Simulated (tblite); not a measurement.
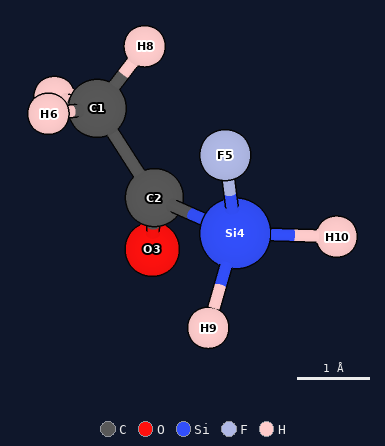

Figure 1. The structure as given in the input (ball-and-stick view, seen at a tilt; atoms are numbered from 1 in the order of the input). Bond lengths as drawn: C–C 1.50 Å, C–H 1.09 to 1.10 Å, C–O 1.21 Å, C–Si 1.89 Å, F–Si 1.62 Å and H–Si 1.48 to 1.50 Å.

## C2H5FOSi: geometry relaxation (part 1 of 2)

- system: C2H5FOSi
- method: GFN2-xTB geometry optimisation, gas phase (tblite 0.8.0)

It belongs to a series of runs on one base structure; here: H on Si replaced by F.

### The input
```
{"job": {"kind": "relax", "xc": "GFN2-xTB", "basis": "xTB"}, "charge": 0, "multiplicity": 1}
C     -1.396100     0.162100     0.353800
C     -0.338600    -0.052300    -0.681400
O     -0.543500    -0.193900    -1.867500
Si     1.455900    -0.127400    -0.091500
F      1.483200     0.063600     1.520600
H     -1.409700    -0.650500     1.081200
H     -2.379800     0.188600    -0.143700
H     -1.247000     1.128000     0.863100
H      2.094900    -1.452800    -0.378500
H      2.289800     0.939300    -0.678600
```

The first line tells a small driver script what to run in tblite; the rest is the geometry in Å.

Launched with:
```bash
OMP_NUM_THREADS=1 python <driver script> task.json out
```

### The program's output
```
step      E/eV     max force
  0    -473.28818    1.472
  1    -473.33984    0.765
  2    -473.36191    0.285
  3    -473.36564    0.193
  4    -473.36898    0.170
  5    -473.37000    0.200
  6    -473.37113    0.129
  7    -473.37251    0.085
  8    -473.37324    0.095
  9    -473.37433    0.097
 10    -473.37505    0.079
 11    -473.37552    0.052
 12    -473.37577    0.043
 13    -473.37596    0.042
 14    -473.37614    0.038
 15    -473.37636    0.050
 16    -473.37667    0.063
 17    -473.37697    0.053
 18    -473.37716    0.045
 19    -473.37727    0.040
 20    -473.37737    0.034
 21    -473.37750    0.043
 22    -473.37762    0.037
 23    -473.37770    0.022
 24    -473.37776    0.023
 25    -473.37782    0.026
 26    -473.37789    0.023
 27    -473.37794    0.017
 28    -473.37796    0.013
 29    -473.37799    0.016
 30    -473.37801    0.019
 31    -473.37803    0.016
 32    -473.37804    0.009
```

### Trajectory as extended XYZ (Å, eV, eV/Å), 33 frames, from step=0 to step=32
```
10
Properties=species:S:1:pos:R:3:forces:R:3 step=0 energy=-473.28818
C    -1.3961    0.1621    0.3538   -1.0150   0.3370  -0.3880
C    -0.3386   -0.0523   -0.6814    0.2560  -0.0910   0.0130
O    -0.5435   -0.1939   -1.8675   -0.3940   0.0690   0.1150
Si    1.4559   -0.1274   -0.0915    1.4160  -0.4020  -0.0010
F     1.4832    0.0636    1.5206   -0.0620  -0.0190  -0.2930
H    -1.4097   -0.6505    1.0812    0.2350   0.1840  -0.0170
H    -2.3798    0.1886   -0.1437    0.2080   0.0130   0.2120
H    -1.2470    1.1280    0.8631    0.1140  -0.4980  -0.0980
H     2.0949   -1.4528   -0.3785   -0.4330   0.5980   0.2230
H     2.2898    0.9393   -0.6786   -0.3250  -0.1920   0.2350
10
Properties=species:S:1:pos:R:3:forces:R:3 step=1 energy=-473.33984
C    -1.4106    0.1669    0.3483   -0.1480   0.0070  -0.1040
C    -0.3350   -0.0536   -0.6813    0.1620  -0.0540   0.0810
O    -0.5491   -0.1929   -1.8659   -0.2790   0.0540   0.1250
Si    1.4761   -0.1331   -0.0915    0.7290  -0.2300  -0.0210
F     1.4823    0.0633    1.5164   -0.0270  -0.0150  -0.1920
H    -1.4063   -0.6479    1.0810    0.1640   0.2610  -0.1140
H    -2.3769    0.1888   -0.1407   -0.2480   0.0360  -0.0440
H    -1.2454    1.1209    0.8617    0.0720  -0.3060  -0.0430
H     2.0887   -1.4443   -0.3753   -0.2520   0.2900   0.1620
H     2.2851    0.9366   -0.6752   -0.1730  -0.0430   0.1510
10
Properties=species:S:1:pos:R:3:forces:R:3 step=2 energy=-473.36191
C    -1.4175    0.1681    0.3445    0.1620  -0.0970  -0.1070
C    -0.3301   -0.0552   -0.6792    0.0980  -0.0440   0.0320
O    -0.5573   -0.1913   -1.8624   -0.1390   0.0430   0.1570
Si    1.4988   -0.1402   -0.0921   -0.0040   0.0500  -0.0140
F     1.4814    0.0629    1.5107    0.0100  -0.0090  -0.0650
H    -1.4015   -0.6408    1.0781    0.1010   0.1400  -0.0500
H    -2.3824    0.1897   -0.1411   -0.2670   0.0310  -0.0950
H    -1.2433    1.1117    0.8603    0.0570  -0.0920   0.0220
H     2.0810   -1.4351   -0.3706   -0.0140  -0.1490   0.0700
H     2.2798    0.9349   -0.6707   -0.0040   0.1270   0.0510
10
Properties=species:S:1:pos:R:3:forces:R:3 step=3 energy=-473.36564
C    -1.4169    0.1671    0.3419    0.0730  -0.0470  -0.0940
C    -0.3278   -0.0562   -0.6785    0.0570  -0.0230   0.0830
O    -0.5608   -0.1904   -1.8594   -0.1040   0.0200   0.0260
Si    1.5026   -0.1405   -0.0923   -0.0790   0.0560  -0.0350
F     1.4814    0.0627    1.5087    0.0150  -0.0030  -0.0180
H    -1.3991   -0.6377    1.0770    0.0840   0.0750  -0.0180
H    -2.3869    0.1903   -0.1424   -0.1290   0.0200  -0.0510
H    -1.2420    1.1087    0.8604    0.0510  -0.0630   0.0140
H     2.0796   -1.4360   -0.3688    0.0110  -0.1830   0.0590
H     2.2788    0.9365   -0.6692    0.0210   0.1470   0.0350
10
Properties=species:S:1:pos:R:3:forces:R:3 step=4 energy=-473.36898
C    -1.4159    0.1656    0.3367   -0.0530   0.0250  -0.0030
C    -0.3241   -0.0576   -0.6754   -0.0940  -0.0160  -0.1410
O    -0.5670   -0.1891   -1.8565    0.0120   0.0120   0.0860
Si    1.5053   -0.1399   -0.0936   -0.0580   0.0020  -0.0600
F     1.4818    0.0624    1.5064    0.0170   0.0030   0.0190
H    -1.3946   -0.6329    1.0756    0.0500  -0.0080   0.0140
H    -2.3936    0.1914   -0.1445    0.0630   0.0020   0.0020
H    -1.2394    1.1039    0.8607    0.0370  -0.0240  -0.0060
H     2.0781   -1.4409   -0.3653    0.0020  -0.1290   0.0590
H     2.2782    0.9418   -0.6667    0.0230   0.1330   0.0310
10
Properties=species:S:1:pos:R:3:forces:R:3 step=5 energy=-473.37000
C    -1.4162    0.1653    0.3350   -0.0600   0.0270   0.0330
C    -0.3244   -0.0584   -0.6767   -0.0590   0.0220   0.0910
O    -0.5689   -0.1884   -1.8540   -0.0260  -0.0240  -0.1970
Si    1.5051   -0.1395   -0.0950   -0.0110  -0.0230  -0.0490
F     1.4822    0.0623    1.5059    0.0150   0.0020   0.0000
H    -1.3922   -0.6314    1.0754    0.0350  -0.0270   0.0130
H    -2.3950    0.1918   -0.1453    0.0890  -0.0020   0.0140
H    -1.2380    1.1020    0.8607    0.0320  -0.0020  -0.0110
H     2.0777   -1.4447   -0.3632   -0.0180  -0.0680   0.0630
H     2.2784    0.9457   -0.6653    0.0040   0.0960   0.0410
10
Properties=species:S:1:pos:R:3:forces:R:3 step=6 energy=-473.37113
C    -1.4169    0.1654    0.3344   -0.0310   0.0120   0.0470
C    -0.3255   -0.0587   -0.6765   -0.0590   0.0160   0.0000
O    -0.5707   -0.1883   -1.8549   -0.0080  -0.0190  -0.1270
Si    1.5049   -0.1397   -0.0967    0.0240  -0.0280  -0.0320
F     1.4827    0.0623    1.5054    0.0130  -0.0020  -0.0290
H    -1.3899   -0.6306    1.0753    0.0200  -0.0380   0.0140
H    -2.3950    0.1920   -0.1457    0.0720  -0.0030   0.0150
H    -1.2364    1.1005    0.8606    0.0260   0.0250  -0.0050
H     2.0771   -1.4486   -0.3607   -0.0350  -0.0170   0.0640
H     2.2786    0.9501   -0.6637   -0.0210   0.0530   0.0530
10
Properties=species:S:1:pos:R:3:forces:R:3 step=7 energy=-473.37251
C    -1.4181    0.1655    0.3346    0.0470  -0.0120   0.0340
C    -0.3288   -0.0588   -0.6779    0.0030   0.0040  -0.0750
O    -0.5731   -0.1883   -1.8576   -0.0100  -0.0080  -0.0370
Si    1.5050   -0.1404   -0.1000    0.0310  -0.0110  -0.0100
F     1.4839    0.0622    1.5039    0.0090  -0.0060  -0.0630
H    -1.3862   -0.6303    1.0755   -0.0010  -0.0410   0.0110
H    -2.3937    0.1924   -0.1462    0.0090  -0.0020   0.0140
H    -1.2334    1.0992    0.8604    0.0160   0.0510   0.0030
H     2.0753   -1.4545   -0.3553   -0.0490   0.0380   0.0570
H     2.2782    0.9577   -0.6599   -0.0530  -0.0120   0.0660
10
Properties=species:S:1:pos:R:3:forces:R:3 step=8 energy=-473.37324
C    -1.4181    0.1655    0.3352    0.0760  -0.0170   0.0130
C    -0.3305   -0.0589   -0.6798    0.0400  -0.0030  -0.0860
O    -0.5749   -0.1884   -1.8598   -0.0170  -0.0010   0.0030
Si    1.5055   -0.1410   -0.1021    0.0070   0.0030  -0.0050
F     1.4847    0.0621    1.5019    0.0050  -0.0060  -0.0600
H    -1.3840   -0.6307    1.0758   -0.0080  -0.0350   0.0040
H    -2.3928    0.1925   -0.1462   -0.0120  -0.0020   0.0210
H    -1.2314    1.0991    0.8603    0.0110   0.0480   0.0020
H     2.0734   -1.4575   -0.3513   -0.0460   0.0470   0.0470
H     2.2771    0.9620   -0.6566   -0.0570  -0.0330   0.0620
10
Properties=species:S:1:pos:R:3:forces:R:3 step=9 energy=-473.37433
C    -1.4167    0.1651    0.3360    0.0910  -0.0140  -0.0220
C    -0.3320   -0.0590   -0.6839    0.0700  -0.0100  -0.0660
O    -0.5783   -0.1887   -1.8637   -0.0250   0.0060   0.0380
Si    1.5063   -0.1418   -0.1057   -0.0380   0.0170  -0.0020
F     1.4860    0.0617    1.4977   -0.0040  -0.0030  -0.0310
H    -1.3805   -0.6322    1.0762   -0.0100  -0.0120  -0.0150
H    -2.3915    0.1928   -0.1456   -0.0140  -0.0030   0.0400
H    -1.2280    1.0999    0.8601    0.0050   0.0200  -0.0090
H     2.0695   -1.4613   -0.3437   -0.0300   0.0420   0.0250
H     2.2741    0.9682   -0.6499   -0.0460  -0.0430   0.0420
10
Properties=species:S:1:pos:R:3:forces:R:3 step=10 energy=-473.37505
C    -1.4142    0.1648    0.3362    0.0700  -0.0060  -0.0360
C    -0.3317   -0.0592   -0.6876    0.0540  -0.0090  -0.0280
O    -0.5812   -0.1889   -1.8664   -0.0250   0.0070   0.0340
Si    1.5061   -0.1421   -0.1082   -0.0570   0.0170   0.0030
F     1.4869    0.0614    1.4943   -0.0130   0.0010   0.0030
H    -1.3784   -0.6335    1.0763   -0.0020   0.0090  -0.0300
H    -2.3905    0.1928   -0.1443    0.0060  -0.0040   0.0510
H    -1.2255    1.1008    0.8597    0.0070  -0.0100  -0.0190
H     2.0662   -1.4631   -0.3380   -0.0150   0.0250   0.0070
H     2.2712    0.9717   -0.6445   -0.0250  -0.0310   0.0180
10
Properties=species:S:1:pos:R:3:forces:R:3 step=11 energy=-473.37552
C    -1.4113    0.1645    0.3358    0.0310   0.0020  -0.0300
C    -0.3305   -0.0594   -0.6903    0.0130  -0.0050   0.0030
O    -0.5835   -0.1889   -1.8680   -0.0190   0.0040   0.0080
Si    1.5050   -0.1420   -0.1097   -0.0470   0.0080   0.0110
F     1.4871    0.0612    1.4921   -0.0210   0.0050   0.0270
H    -1.3771   -0.6344    1.0758    0.0120   0.0190  -0.0350
H    -2.3895    0.1927   -0.1422    0.0230  -0.0040   0.0470
H    -1.2238    1.1014    0.8591    0.0150  -0.0270  -0.0230
H     2.0637   -1.4634   -0.3343   -0.0040   0.0080  -0.0050
H     2.2688    0.9730   -0.6408   -0.0050  -0.0100  -0.0030
10
Properties=species:S:1:pos:R:3:forces:R:3 step=12 energy=-473.37577
C    -1.4092    0.1643    0.3351    0.0020   0.0050  -0.0140
C    -0.3296   -0.0596   -0.6916   -0.0170  -0.0010   0.0100
O    -0.5848   -0.1889   -1.8686   -0.0120   0.0010  -0.0140
Si    1.5036   -0.1419   -0.1100   -0.0220   0.0000   0.0180
F     1.4868    0.0613    1.4916   -0.0260   0.0060   0.0340
H    -1.3765   -0.6345    1.0749    0.0240   0.0140  -0.0270
H    -2.3885    0.1926   -0.1403    0.0220  -0.0030   0.0320
H    -1.2228    1.1013    0.8583    0.0240  -0.0240  -0.0180
H     2.0625   -1.4630   -0.3328    0.0000   0.0010  -0.0090
H     2.2674    0.9731   -0.6391    0.0040   0.0020  -0.0110
10
Properties=species:S:1:pos:R:3:forces:R:3 step=13 energy=-473.37596
C    -1.4076    0.1643    0.3343   -0.0150   0.0040   0.0010
C    -0.3293   -0.0597   -0.6924   -0.0300   0.0000   0.0030
O    -0.5859   -0.1889   -1.8691   -0.0050  -0.0020  -0.0260
Si    1.5022   -0.1417   -0.1097    0.0030  -0.0030   0.0220
F     1.4860    0.0614    1.4919   -0.0290   0.0060   0.0300
H    -1.3756   -0.6343    1.0737    0.0320   0.0020  -0.0120
H    -2.3876    0.1924   -0.1384    0.0070  -0.0010   0.0130
H    -1.2216    1.1008    0.8575    0.0310  -0.0100  -0.0090
H     2.0616   -1.4626   -0.3320    0.0000  -0.0010  -0.0100
H     2.2666    0.9730   -0.6383    0.0050   0.0040  -0.0130
10
Properties=species:S:1:pos:R:3:forces:R:3 step=14 energy=-473.37614
C    -1.4063    0.1643    0.3337   -0.0210   0.0020   0.0120
C    -0.3296   -0.0599   -0.6934   -0.0260   0.0010  -0.0110
O    -0.5870   -0.1888   -1.8699    0.0010  -0.0030  -0.0270
Si    1.5009   -0.1416   -0.1091    0.0190  -0.0020   0.0220
F     1.4847    0.0616    1.4927   -0.0310   0.0050   0.0210
H    -1.3740   -0.6341    1.0724    0.0360  -0.0120   0.0050
H    -2.3867    0.1922   -0.1364   -0.0160   0.0020  -0.0050
H    -1.2199    1.1002    0.8565    0.0360   0.0070   0.0010
H     2.0608   -1.4625   -0.3314   -0.0010   0.0010  -0.0080
H     2.2659    0.9732   -0.6376    0.0020   0.0000  -0.0100
10
Properties=species:S:1:pos:R:3:forces:R:3 step=15 energy=-473.37636
C    -1.4050    0.1643    0.3330   -0.0190  -0.0030   0.0190
C    -0.3305   -0.0602   -0.6950   -0.0090   0.0000  -0.0260
O    -0.5886   -0.1888   -1.8714    0.0080  -0.0040  -0.0190
Si    1.4997   -0.1414   -0.1081    0.0260   0.0020   0.0160
F     1.4825    0.0620    1.4941   -0.0320   0.0030   0.0070
H    -1.3711   -0.6341    1.0708    0.0360  -0.0260   0.0220
H    -2.3859    0.1921   -0.1340   -0.0410   0.0060  -0.0210
H    -1.2167    1.0995    0.8553    0.0360   0.0230   0.0120
H     2.0597   -1.4625   -0.3305   -0.0010   0.0050  -0.0060
H     2.2650    0.9737   -0.6368   -0.0030  -0.0070  -0.0040
10
Properties=species:S:1:pos:R:3:forces:R:3 step=16 energy=-473.37667
C    -1.4034    0.1643    0.3322   -0.0100  -0.0070   0.0190
C    -0.3319   -0.0606   -0.6978    0.0130   0.0010  -0.0340
O    -0.5910   -0.1889   -1.8741    0.0160  -0.0040  -0.0040
Si    1.4982   -0.1411   -0.1066    0.0190   0.0050   0.0030
F     1.4787    0.0626    1.4961   -0.0340   0.0010  -0.0120
H    -1.3661   -0.6345    1.0690    0.0310  -0.0320   0.0350
H    -2.3856    0.1920   -0.1308   -0.0560   0.0110  -0.0270
H    -1.2114    1.0988    0.8538    0.0280   0.0320   0.0190
H     2.0578   -1.4625   -0.3291    0.0000   0.0090  -0.0010
H     2.2635    0.9745   -0.6354   -0.0060  -0.0150   0.0030
10
Properties=species:S:1:pos:R:3:forces:R:3 step=17 energy=-473.37697
C    -1.4019    0.1642    0.3317    0.0000  -0.0090   0.0120
C    -0.3331   -0.0609   -0.7013    0.0260   0.0020  -0.0240
O    -0.5933   -0.1891   -1.8773    0.0220  -0.0030   0.0100
Si    1.4969   -0.1408   -0.1049    0.0030   0.0060  -0.0130
F     1.4738    0.0633    1.4980   -0.0340  -0.0010  -0.0270
H    -1.3600   -0.6355    1.0676    0.0200  -0.0230   0.0340
H    -2.3860    0.1922   -0.1276   -0.0480   0.0130  -0.0190
H    -1.2050    1.0985    0.8524    0.0130   0.0220   0.0160
H     2.0558   -1.4624   -0.3274    0.0030   0.0100   0.0030
H     2.2618    0.9752   -0.6338   -0.0040  -0.0170   0.0080
```

Run time: the GFN2-xTB geometry optimisation behind this (10 atoms in its input) took 0.37 s (wall time) on one thread of Intel Xeon at 2.5 GHz, with a peak memory of 0.18 GiB. The host was shared with other jobs.
